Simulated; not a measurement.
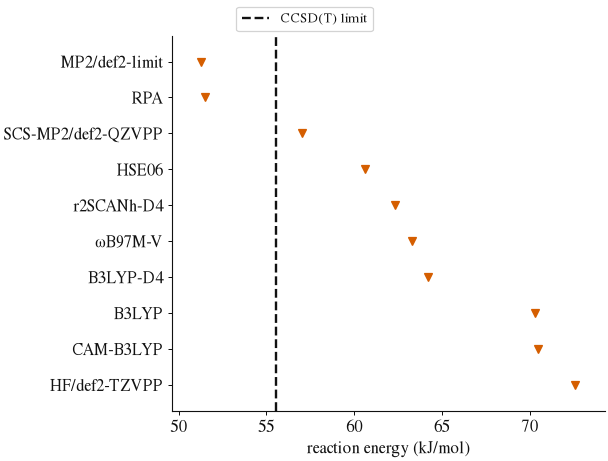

Electronic reaction energy of CH₃FSn ([CH3][Sn][F]) [singlet] + NH₃ (N) → CH₅NSn ([CH3][Sn][NH2]) [singlet] + HF (F) (SMILES in brackets) at several levels (functionals in def2-TZVPP unless a basis is named), isolated molecules at PBE0-D4 triple-zeta geometries, minima by their frequencies, no zero-point or thermal terms. The line is frozen-core CCSD(T) at the basis limit (MP2 extrapolated from triple and quadruple zeta, plus CCSD(T) less MP2 in a smaller set). RPA holds a correlation term that converges slowly with the basis, so part of the distance to the limit is basis error. No dispersion term is added to HSE06, B3LYP and CAM-B3LYP. The distance of SCS-MP2/def2-QZVPP to the limit includes basis error. Core potentials past Kr. The limit lies 4.8 kJ/mol from CCSD(T)/def2-TZVPP, so the line itself is uncertain by a part of that.

> What do zero-point energy and temperature add?

Zero-point change −3.3 kJ/mol; at 298.15 K and 1 bar the CCSD(T) limit plus thermal terms gives an enthalpy of reaction of 52.8 and a free energy of 54.1 kJ/mol (harmonic PBE0-D4 modes, ideal gas).

> What range do the values span, the line included?

From 51.3 kJ/mol (MP2/def2-limit) to 72.6 kJ/mol (HF/def2-TZVPP).

Known limits of this run: outer-core shells are correlated without core-valence functions, which makes the correlated values less sure; spin-orbit coupling is left out, and with Sn it can shift these values.
